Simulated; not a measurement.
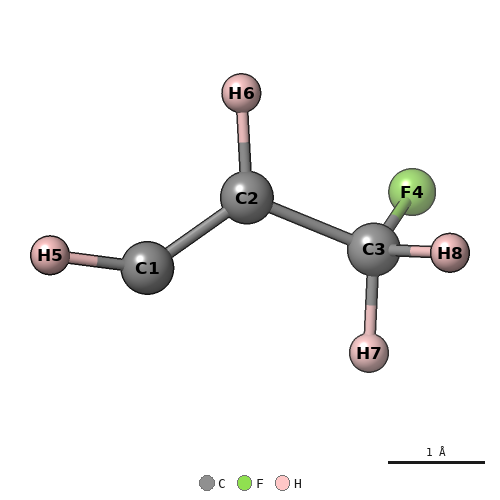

Source: calculation with the program.

Orthographic view. Distant atoms are faded towards the background colour. Charge 0, doublet. Geometry: moved along internal coordinates away from the minimum.

Give the geometry as a Z-matrix, atoms in numerical order, with these reference atoms: 2 to 1; 3 to 2, 1; 4 to 3, 2, 1; 5 to 1, 2, 3; 6 to 2, 1, 5; 7 to 3, 4, 2; 8 to 3, 7, 4.

```
C  
C    1   1.304
C    2   1.494   1   124.3
F    3   1.385   2   110.0   1   126.8
H    1   1.079   2   138.5   3   177.9
H    2   1.095   1   120.2   5    -1.1
H    3   1.092   4   108.5   2   121.7
H    3   1.095   7    95.9   4  -116.6
```

The run behind this (8 atoms in its input) took 1.1 s on 4 threads (processor not recorded). The program was a development build.
